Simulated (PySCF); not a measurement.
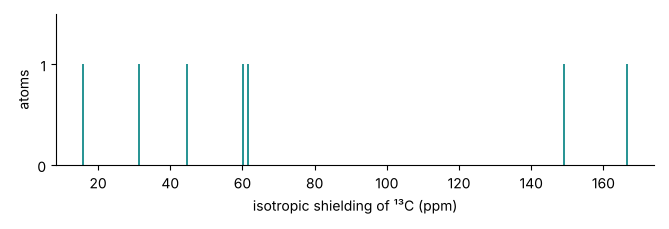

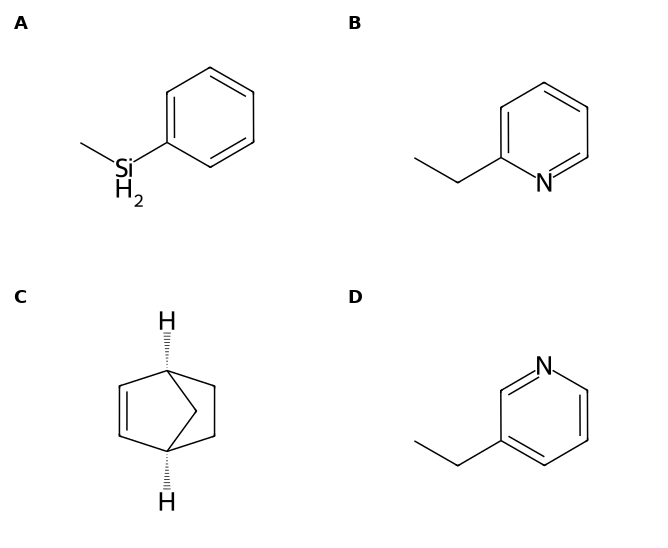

The sticks are computed shieldings of one of the molecules, for one fixed geometry (GFN2-xTB) with near-equal lines merged to their mean. Low shielding means a high chemical shift. Method: GIAO PBE0/pcSseg-1 NMR shielding, non-relativistic, gas phase (PySCF 2.14.0).

Which molecule gives this pattern?

B, `CCc1ccccn1`. Its 7 C atoms give lines at 15.8, 31.4, 44.7, 60.2, 61.5, 149.1, 166.6 ppm.

The geometry is semi-empirical. Around Si such bond lengths and angles can be off by a tenth of an ångström or more and by several degrees, and values that hang on the shape move with them.

Cost: 4 timed runs behind this (PBE0/pcSseg-1 NMR shielding; inputs of 17 to 18 atoms) took 19 to 25 s of wall time each, on one thread (processor not recorded).
